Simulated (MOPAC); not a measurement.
Run report: C3H7FOSi, geometry relaxation (part 1 of 2)

The run: geometry relaxation of C3H7FOSi, SMILES F[SiH]1CCCO1. Method and program: PM7, closed shell, dispersion built in, in an applied electric field, COSMO solvent acetone (MOPAC 23.2.5).

The geometry comes from this level: GFN2-xTB.

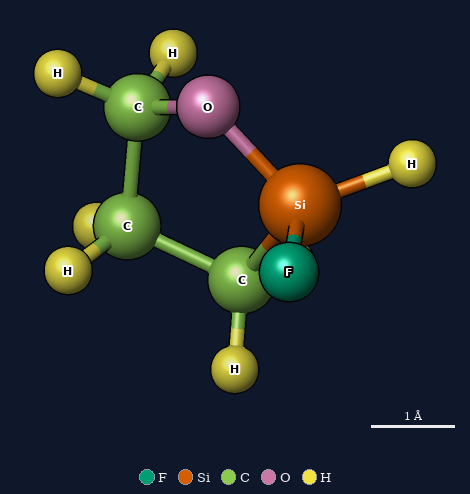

**Figure 1.** The starting structure (ball-and-stick view, seen at a tilt).

## Input file (input.mop)
```
PM7 GNORM=0.05 CYCLES=200 PL MMOK FIELD=(0,-0.2,0.05) ++
EPS=20.5 CAMP-KING ITRY=60 DAMP=1.0 BFGS AUX(PRECISION=9) THREADS=1


F -2.685750 1 -0.457290 1 -0.373690 1
Si -1.467900 1 0.166660 1 0.471900 1
C 0.040270 1 -0.977160 1 0.646110 1
C 0.965490 1 -0.439430 1 -0.452530 1
C 0.670220 1 1.056710 1 -0.599340 1
O -0.718380 1 1.269360 1 -0.456420 1
H -2.056100 1 0.743450 1 1.659680 1
H -0.157380 1 -2.037180 1 0.510020 1
H 0.507290 1 -0.859530 1 1.623600 1
H 2.020270 1 -0.603290 1 -0.232940 1
H 0.726260 1 -0.932960 1 -1.395550 1
H 0.966890 1 1.440510 1 -1.577750 1
H 1.188810 1 1.630140 1 0.176900 1
```

Run as:
```bash
mopac input.mop
```

## Log
```
MOPAC v23.2.5
PM7 CALCULATION RESULTS

 *  PM7        - The PM7 Hamiltonian to be used
 *  MMOK       - APPLY MM CORRECTION TO CONH BARRIER
 *  FIELD      - AN EXTERNAL ELECTRIC FIELD IS TO BE USED
 *  EPS=20.5   - USE COSMO IMPLICIT SOLVATION MODEL
 *  CAMP,KING- THE CAMP-KING CONVERGER TO BE USED
 *  BFGS       - USE THE BFGS GEOMETRY OPTIMIZER
 *  THREADS=1  - MULTI-THREADING NOT USED
 *  CYCLES=    - DO A MAXIMUM OF 200 STEPS
 *  GNORM      - EXIT WHEN GRADIENT NORM DROPS BELOW 0.050
 *  ITRY=      - DO A MAXIMUM OF    60 ITERATIONS FOR SCF
 *  DAMP=      - DAMP SCF OSCILLATIONS USING DAMP=  1.00
 *  AUX        - OUTPUT AUXILIARY INFORMATION
 *  PL         - MONITOR CONVERGENCE IN DENSITY MATRIX
PM7 GNORM=0.05 CYCLES=200 PL MMOK FIELD=(0,-0.2,0.05) EPS=20.5 CAMP-KING ITRY=60 DAMP=1.0 BFGS AUX(PRECISION=9) THREADS=1

   ATOM   CHEMICAL          X               Y               Z
  NUMBER   SYMBOL      (ANGSTROMS)     (ANGSTROMS)     (ANGSTROMS)

     1       F         -2.68575000  *  -0.45729000  *  -0.37369000  *
     2      Si         -1.46790000  *   0.16666000  *   0.47190000  *
     3       C          0.04027000  *  -0.97716000  *   0.64611000  *
     4       C          0.96549000  *  -0.43943000  *  -0.45253000  *
     5       C          0.67022000  *   1.05671000  *  -0.59934000  *
     6       O         -0.71838000  *   1.26936000  *  -0.45642000  *
     7       H         -2.05610000  *   0.74345000  *   1.65968000  *
     8       H         -0.15738000  *  -2.03718000  *   0.51002000  *
     9       H          0.50729000  *  -0.85953000  *   1.62360000  *
    10       H          2.02027000  *  -0.60329000  *  -0.23294000  *
    11       H          0.72626000  *  -0.93296000  *  -1.39555000  *
    12       H          0.96689000  *   1.44051000  *  -1.57775000  *
    13       H          1.18881000  *   1.63014000  *   0.17690000  *

          CARTESIAN COORDINATES

    NO.       ATOM           X           Y           Z

     1         F         -2.6858     -0.4573     -0.3737
     2        Si         -1.4679      0.1667      0.4719
     3         C          0.0403     -0.9772      0.6461
     4         C          0.9655     -0.4394     -0.4525
     5         C          0.6702      1.0567     -0.5993
     6         O         -0.7184      1.2694     -0.4564
     7         H         -2.0561      0.7435      1.6597
     8         H         -0.1574     -2.0372      0.5100
     9         H          0.5073     -0.8595      1.6236
    10         H          2.0203     -0.6033     -0.2329
    11         H          0.7263     -0.9330     -1.3956
    12         H          0.9669      1.4405     -1.5777
    13         H          1.1888      1.6301      0.1769

           Empirical Formula: C3 H7 O F Si  =    13 atoms

      MOLECULAR POINT GROUP   :   C1

      RHF CALCULATION, NO. OF DOUBLY OCCUPIED LEVELS = 18

          Geometry optimization using BFGS

          THE ELECTRIC FIELD IS   0.00000  -0.20000   0.05000 VOLTS/ANGSTROM

 ITERATION   1 PLS= 0.100E+01 0.000E+00 ENERGY     5207.831703 DELTAE 5107.8317027
 ITERATION   2 PLS= 0.111E+01 0.000E+00 ENERGY      -80.167196 DELTAE-5287.9988991
 ITERATION   3 PLS= 0.949E-01 0.000E+00 ENERGY     -134.536655 DELTAE  -54.3694590
 ITERATION   4 PLS= 0.597E-01 0.000E+00 ENERGY     -189.643250 DELTAE  -55.1065951
 ITERATION   5 PLS= 0.250E-01 0.000E+00 ENERGY     -162.965988 DELTAE   26.6772626
 ITERATION   6 PLS= 0.159E-01 0.000E+00 ENERGY     -164.199914 DELTAE   -1.2339256
 ITERATION   7 PLS= 0.105E-01 0.000E+00 ENERGY     -171.402022 DELTAE   -7.2021084
 ITERATION   8 PLS= 0.400E-02 0.000E+00 ENERGY     -166.187911 DELTAE    5.2141113
 ITERATION   9 PLS= 0.227E-02 0.000E+00 ENERGY     -166.225818 DELTAE   -0.0379077
 ITERATION  10 PLS= 0.174E-02 0.000E+00 ENERGY     -166.457347 DELTAE   -0.2315285
[... 841 lines of further cycles ...]
 ITERATION   3 PLS= 0.580E-05 0.000E+00 ENERGY     -177.044875 DELTAE   -0.0000011
 ITERATION   4 PLS= 0.324E-05 0.000E+00 ENERGY     -177.044875 DELTAE   -0.0000003
 ITERATION   1 PLS= 0.177E-05 0.000E+00 ENERGY     -177.044953 DELTAE -277.0449529
 ITERATION   2 PLS= 0.558E-05 0.000E+00 ENERGY     -177.044955 DELTAE   -0.0000016
 ITERATION   3 PLS= 0.326E-05 0.000E+00 ENERGY     -177.044955 DELTAE   -0.0000003
 ITERATION   4 PLS= 0.180E-05 0.000E+00 ENERGY     -177.044955 DELTAE   -0.0000001
 ITERATION   1 PLS= 0.971E-06 0.000E+00 ENERGY     -177.044955 DELTAE -277.0449550
 ITERATION   2 PLS= 0.518E-06 0.000E+00 ENERGY     -177.044955 DELTAE   -0.0000000
 ITERATION   3 PLS= 0.273E-06 0.000E+00 ENERGY     -177.044955 DELTAE   -0.0000000
 ITERATION   4 PLS= 0.162E-06 0.000E+00 ENERGY     -177.044955 DELTAE   -0.0000000

                    NO POINT LOWER IN ENERGY THAN THE STARTING POINT
                    COULD BE FOUND IN THE LINE MINIMIZATION
 CYCLE:    75 TIME:   0.086 TIME LEFT:  2.00D  GRAD.:     2.903 HEAT: -177.0450
 ITERATION   1 PLS= 0.102E-06 0.000E+00 ENERGY     -176.967297 DELTAE -276.9672974
 ITERATION   2 PLS= 0.954E-03 0.000E+00 ENERGY     -177.000988 DELTAE   -0.0336903
 ITERATION   3 PLS= 0.756E-03 0.000E+00 ENERGY     -177.006003 DELTAE   -0.0050158
 ITERATION   4 PLS= 0.521E-03 0.000E+00 ENERGY     -177.009674 DELTAE   -0.0036702
 ITERATION   1 PLS= 0.135E-03 0.000E+00 ENERGY     -176.998697 DELTAE -276.9986968
 ITERATION   2 PLS= 0.102E-02 0.000E+00 ENERGY     -177.026039 DELTAE   -0.0273427
 ITERATION   3 PLS= 0.453E-03 0.000E+00 ENERGY     -177.029878 DELTAE   -0.0038383
 ITERATION   4 PLS= 0.240E-03 0.000E+00 ENERGY     -177.032097 DELTAE   -0.0022193
 ITERATION   1 PLS= 0.646E-04 0.000E+00 ENERGY     -177.017094 DELTAE -277.0170939
 ITERATION   2 PLS= 0.608E-03 0.000E+00 ENERGY     -177.029666 DELTAE   -0.0125723
 ITERATION   3 PLS= 0.370E-03 0.000E+00 ENERGY     -177.031830 DELTAE   -0.0021641
 ITERATION   4 PLS= 0.253E-03 0.000E+00 ENERGY     -177.033804 DELTAE   -0.0019733
 ITERATION   1 PLS= 0.526E-04 0.000E+00 ENERGY     -177.016666 DELTAE -277.0166656
 ITERATION   2 PLS= 0.521E-03 0.000E+00 ENERGY     -177.028545 DELTAE   -0.0118791
 ITERATION   3 PLS= 0.305E-03 0.000E+00 ENERGY     -177.030582 DELTAE   -0.0020374
 ITERATION   4 PLS= 0.209E-03 0.000E+00 ENERGY     -177.032330 DELTAE   -0.0017477
 ITERATION   1 PLS= 0.470E-04 0.000E+00 ENERGY     -176.917807 DELTAE -276.9178069
 ITERATION   2 PLS= 0.144E-02 0.000E+00 ENERGY     -176.991610 DELTAE   -0.0738030
 ITERATION   3 PLS= 0.747E-03 0.000E+00 ENERGY     -177.004317 DELTAE   -0.0127071
 ITERATION   4 PLS= 0.510E-03 0.000E+00 ENERGY     -177.015293 DELTAE   -0.0109762
 ITERATION   5 PLS= 0.113E-03 0.000E+00 ENERGY     -177.009384 DELTAE    0.0059089
 ITERATION   1 PLS= 0.687E-04 0.000E+00 ENERGY     -177.030955 DELTAE -277.0309546
 ITERATION   2 PLS= 0.466E-03 0.000E+00 ENERGY     -177.041390 DELTAE   -0.0104351
 ITERATION   3 PLS= 0.279E-03 0.000E+00 ENERGY     -177.043154 DELTAE   -0.0017644
 ITERATION   4 PLS= 0.192E-03 0.000E+00 ENERGY     -177.044623 DELTAE   -0.0014693
 ITERATION   1 PLS= 0.462E-04 0.000E+00 ENERGY     -177.028532 DELTAE -277.0285322
 ITERATION   2 PLS= 0.227E-03 0.000E+00 ENERGY     -177.028849 DELTAE   -0.0003166
 ITERATION   3 PLS= 0.107E-03 0.000E+00 ENERGY     -177.028909 DELTAE   -0.0000606
 ITERATION   4 PLS= 0.542E-04 0.000E+00 ENERGY     -177.028963 DELTAE   -0.0000532
 ITERATION   1 PLS= 0.452E-05 0.000E+00 ENERGY     -177.044374 DELTAE -277.0443737
 ITERATION   2 PLS= 0.207E-03 0.000E+00 ENERGY     -177.044574 DELTAE   -0.0002005
 ITERATION   3 PLS= 0.954E-04 0.000E+00 ENERGY     -177.044608 DELTAE   -0.0000335
 ITERATION   4 PLS= 0.477E-04 0.000E+00 ENERGY     -177.044633 DELTAE   -0.0000248
 ITERATION   1 PLS= 0.433E-05 0.000E+00 ENERGY     -177.044621 DELTAE -277.0446205
 ITERATION   2 PLS= 0.333E-05 0.000E+00 ENERGY     -177.044621 DELTAE   -0.0000001
 ITERATION   3 PLS= 0.249E-05 0.000E+00 ENERGY     -177.044621 DELTAE   -0.0000000
 ITERATION   4 PLS= 0.174E-05 0.000E+00 ENERGY     -177.044621 DELTAE   -0.0000000

                    NO POINT LOWER IN ENERGY THAN THE STARTING POINT
                    COULD BE FOUND IN THE LINE MINIMIZATION

                    SINCE COS WAS JUST RESET,THE SEARCH IS BEING ENDED
 ITERATION   1 PLS= 0.119E-05 0.000E+00 ENERGY     -177.045012 DELTAE -277.0450123
 ITERATION   2 PLS= 0.112E-04 0.000E+00 ENERGY     -177.045017 DELTAE   -0.0000044
 ITERATION   3 PLS= 0.685E-05 0.000E+00 ENERGY     -177.045017 DELTAE   -0.0000008
 ITERATION   4 PLS= 0.470E-05 0.000E+00 ENERGY     -177.045018 DELTAE   -0.0000002

 -------------------------------------------------------------------------------
 PM7 GNORM=0.05 CYCLES=200 PL MMOK FIELD=(0,-0.2,0.05) EPS=20.5 CAMP-KING ITRY=60 DAMP=1.0 BFGS AUX(PRECISION=9) THREADS=1

     THE LINE MINIMIZATION FAILED TWICE IN A ROW.   TAKE CARE!
     SCF FIELD WAS ACHIEVED

                              PM7 CALCULATION

          FINAL HEAT OF FORMATION =       -177.04502 KCAL/MOL =    -740.75635 KJ/MOL
          VAN DER WAALS AREA      =        129.99 SQUARE ANGSTROMS

          DIELECTRIC ENERGY       =         -0.30361 EV
          COSMO AREA              =        129.99 SQUARE ANGSTROMS
          COSMO VOLUME            =        123.86 CUBIC ANGSTROMS

          GRADIENT NORM           =          2.89776          =       0.80369 PER ATOM
          IONIZATION POTENTIAL    =         10.858081 EV
          HOMO LUMO ENERGIES (EV) =        -10.858  0.314
          NO. OF FILLED LEVELS    =         18
          MOLECULAR WEIGHT        =        106.1716         POINT GROUP:  C1

          MOLECULAR DIMENSIONS (Angstroms)

            Atom       Atom       Distance
            H    10    H     7     4.62802
            H     8    H    13     4.11234
            H     9    F     1     3.20350

          SCF CALCULATIONS        =        173

          WALL-CLOCK TIME         =      1.715 SECONDS
          COMPUTATION TIME        =      1.714 SECONDS

       FINAL  POINT  AND  DERIVATIVES

   PARAMETER     ATOM    TYPE            VALUE        GRADIENT
      1          1  F    CARTESIAN X    -2.453318      0.011781  KCAL/ANGSTROM
      2          1  F    CARTESIAN Y    -0.580781      0.716226  KCAL/ANGSTROM
      3          1  F    CARTESIAN Z    -0.568408     -0.049022  KCAL/ANGSTROM
      4          2 Si    CARTESIAN X    -1.479904     -0.307347  KCAL/ANGSTROM
      5          2 Si    CARTESIAN Y     0.081030     -1.214079  KCAL/ANGSTROM
      6          2 Si    CARTESIAN Z     0.489910     -1.138247  KCAL/ANGSTROM
      7          3  C    CARTESIAN X     0.026113     -0.157215  KCAL/ANGSTROM
      8          3  C    CARTESIAN Y    -0.993780      0.440547  KCAL/ANGSTROM
      9          3  C    CARTESIAN Z     0.709414      0.708595  KCAL/ANGSTROM
     10          4  C    CARTESIAN X     0.985650      0.154599  KCAL/ANGSTROM
     11          4  C    CARTESIAN Y    -0.352928     -0.216237  KCAL/ANGSTROM
     12          4  C    CARTESIAN Z    -0.325790     -0.080332  KCAL/ANGSTROM
     13          5  C    CARTESIAN X     0.573626     -0.090060  KCAL/ANGSTROM
     14          5  C    CARTESIAN Y     1.110012     -0.531045  KCAL/ANGSTROM
     15          5  C    CARTESIAN Z    -0.610028     -0.162842  KCAL/ANGSTROM
     16          6  O    CARTESIAN X    -0.776430      0.940599  KCAL/ANGSTROM
     17          6  O    CARTESIAN Y     1.362435      0.671754  KCAL/ANGSTROM
     18          6  O    CARTESIAN Z    -0.177652      0.983959  KCAL/ANGSTROM
     19          7  H    CARTESIAN X    -2.213814      0.248631  KCAL/ANGSTROM
     20          7  H    CARTESIAN Y     0.429053      0.052743  KCAL/ANGSTROM
     21          7  H    CARTESIAN Z     1.700507     -0.023303  KCAL/ANGSTROM
     22          8  H    CARTESIAN X    -0.134128     -0.203904  KCAL/ANGSTROM
     23          8  H    CARTESIAN Y    -2.071844      0.971365  KCAL/ANGSTROM
     24          8  H    CARTESIAN Z     0.504519      0.021743  KCAL/ANGSTROM
     25          9  H    CARTESIAN X     0.456253     -0.012673  KCAL/ANGSTROM
     26          9  H    CARTESIAN Y    -0.942668     -0.157122  KCAL/ANGSTROM
     27          9  H    CARTESIAN Z     1.735815     -0.082532  KCAL/ANGSTROM
     28         10  H    CARTESIAN X     2.030757     -0.157778  KCAL/ANGSTROM
     29         10  H    CARTESIAN Y    -0.384527     -0.352396  KCAL/ANGSTROM
     30         10  H    CARTESIAN Z     0.045143     -0.163956  KCAL/ANGSTROM
     31         11  H    CARTESIAN X     1.005281     -0.387670  KCAL/ANGSTROM
     32         11  H    CARTESIAN Y    -0.936459      0.086967  KCAL/ANGSTROM
     33         11  H    CARTESIAN Z    -1.270267     -0.092082  KCAL/ANGSTROM
     34         12  H    CARTESIAN X     0.599424      0.098056  KCAL/ANGSTROM
     35         12  H    CARTESIAN Y     1.365654     -0.106949  KCAL/ANGSTROM
     36         12  H    CARTESIAN Z    -1.690245      0.029223  KCAL/ANGSTROM
     37         13  H    CARTESIAN X     1.192707     -0.137022  KCAL/ANGSTROM
     38         13  H    CARTESIAN Y     1.848253     -0.361777  KCAL/ANGSTROM
     39         13  H    CARTESIAN Z    -0.055820      0.048796  KCAL/ANGSTROM

   ATOM   CHEMICAL          X               Y               Z
  NUMBER   SYMBOL      (ANGSTROMS)     (ANGSTROMS)     (ANGSTROMS)

     1       F         -2.45331794  *  -0.58078141  *  -0.56840781  *
     2      Si         -1.47990390  *   0.08102979  *   0.48990974  *
     3       C          0.02611308  *  -0.99377989  *   0.70941418  *
     4       C          0.98564983  *  -0.35292809  *  -0.32579033  *
     5       C          0.57362605  *   1.11001246  *  -0.61002841  *
     6       O         -0.77642989  *   1.36243535  *  -0.17765169  *
     7       H         -2.21381440  *   0.42905256  *   1.70050719  *
     8       H         -0.13412793  *  -2.07184400  *   0.50451879  *
     9       H          0.45625342  *  -0.94266775  *   1.73581511  *
    10       H          2.03075727  *  -0.38452691  *   0.04514334  *
    11       H          1.00528083  *  -0.93645897  *  -1.27026653  *
    12       H          0.59942447  *   1.36565425  *  -1.69024529  *
    13       H          1.19270696  *   1.84825346  *  -0.05581952  *

                             CARTESIAN COORDINATES

   1    F       -2.453317937    -0.580781414    -0.568407806
   2   Si       -1.479903901     0.081029792     0.489909739
   3    C        0.026113085    -0.993779887     0.709414180
   4    C        0.985649826    -0.352928093    -0.325790329
   5    C        0.573626055     1.110012458    -0.610028411
   6    O       -0.776429893     1.362435352    -0.177651692
   7    H       -2.213814399     0.429052561     1.700507191
   8    H       -0.134127925    -2.071843997     0.504518789
   9    H        0.456253424    -0.942667751     1.735815114
  10    H        2.030757267    -0.384526908     0.045143344
  11    H        1.005280835    -0.936458966    -1.270266534
  12    H        0.599424472     1.365654248    -1.690245289
  13    H        1.192706960     1.848253457    -0.055819516

           Empirical Formula: C3 H7 O F Si  =    13 atoms

      MOLECULAR POINT GROUP   :   C1

                  EIGENVALUES
 -40.31514 -31.00114 -27.61444 -23.97300 -20.25295 -17.10479 -17.01742 -16.55586
 -16.18624 -15.80715 -15.37236 -14.32723 -13.98292 -12.97824 -12.24719 -11.89052
 -11.53021 -10.85808   0.31375   0.72962   2.14389   3.16911   3.77386   4.23198
   5.02100   5.48342   5.90020   6.02174   6.10975   6.26552   6.68638  23.30249
  23.51802  23.65223  24.42344  24.90900

              NET ATOMIC CHARGES AND DIPOLE CONTRIBUTIONS

  ATOM NO.   TYPE          CHARGE      No. of ELECS.   s-Pop       p-Pop       d-Pop
    1          F          -0.380420        7.3804     1.92205     5.45837
    2         Si           0.446187        3.5538     0.82173     2.42250     0.30958
    3          C          -0.366650        4.3666     1.05444     3.31221
    4          C          -0.301657        4.3017     1.06475     3.23691
    5          C           0.043388        3.9566     1.09390     2.86271
    6          O          -0.530787        6.5308     1.77664     4.75415
    7          H           0.136941        0.8631     0.86306
    8          H           0.161635        0.8384     0.83836
    9          H           0.172535        0.8275     0.82746
   10          H           0.160355        0.8396     0.83964
   11          H           0.153394        0.8466     0.84661
   12          H           0.152901        0.8471     0.84710
   13          H           0.152177        0.8478     0.84782
 DIPOLE           X         Y         Z       TOTAL
 POINT-CHG.     4.371    -0.486     2.402     5.011
 HYBRID        -0.425    -0.148    -1.236     1.315
 SUM            3.945    -0.634     1.167     4.163

          ATOMIC ORBITAL ELECTRON POPULATIONS

     Atom    s        px        py        pz      x^2-y^2     xz        z^2       yz        xy
    1  F   1.92205   1.81168   1.87913   1.76756
    2 Si   0.82173   0.85583   0.73531   0.83136   0.05711   0.06696   0.05574   0.05660   0.07316
    3  C   1.05444   1.08416   1.11939   1.10866
    4  C   1.06475   1.09315   1.04020   1.10356
    5  C   1.09390   0.75642   0.99957   1.10672
    6  O   1.77664   1.38678   1.59942   1.76794
    7  H   0.86306
    8  H   0.83836
    9  H   0.82746
   10  H   0.83964
   11  H   0.84661
   12  H   0.84710
   13  H   0.84782

 *                    *
 * JOB ENDED NORMALLY *
 *                    *

 TOTAL JOB TIME:             1.72 SECONDS

 == MOPAC DONE ==
```

## Trajectory as extended XYZ (Å, eV, eV/Å), 17 of the 75 frames kept, from step=0 to step=74
```
13
Properties=species:S:1:pos:R:3:forces:R:3 step=0 energy=-7.56345
F    -2.6742   -0.4532   -0.3673    0.2976  -0.0994  -0.0463
Si   -1.4725    0.1628    0.4627   -0.0196   0.0568   0.0509
C     0.0109   -0.9720    0.6507    0.3148  -0.0724   0.3743
C     0.9578   -0.4391   -0.4536   -0.2055  -0.3468  -0.3005
C     0.6814    1.0556   -0.5980   -0.0194   0.2572   0.2189
O    -0.7333    1.2840   -0.4258    0.0998   0.3147  -0.2292
H    -2.0404    0.7452    1.6735    0.0612  -0.0968   0.1343
H    -0.1744   -2.0492    0.5215   -0.1331  -0.1795   0.0373
H     0.5256   -0.8642    1.6517   -0.2925  -0.0548  -0.2243
H     2.0272   -0.6179   -0.2286   -0.0668  -0.0620   0.0997
H     0.7720   -0.9642   -1.4274    0.1480   0.0562   0.1931
H     0.9489    1.4583   -1.5881   -0.1487   0.1316  -0.1535
H     1.2035    1.6517    0.1906   -0.0361   0.0952  -0.1546
```
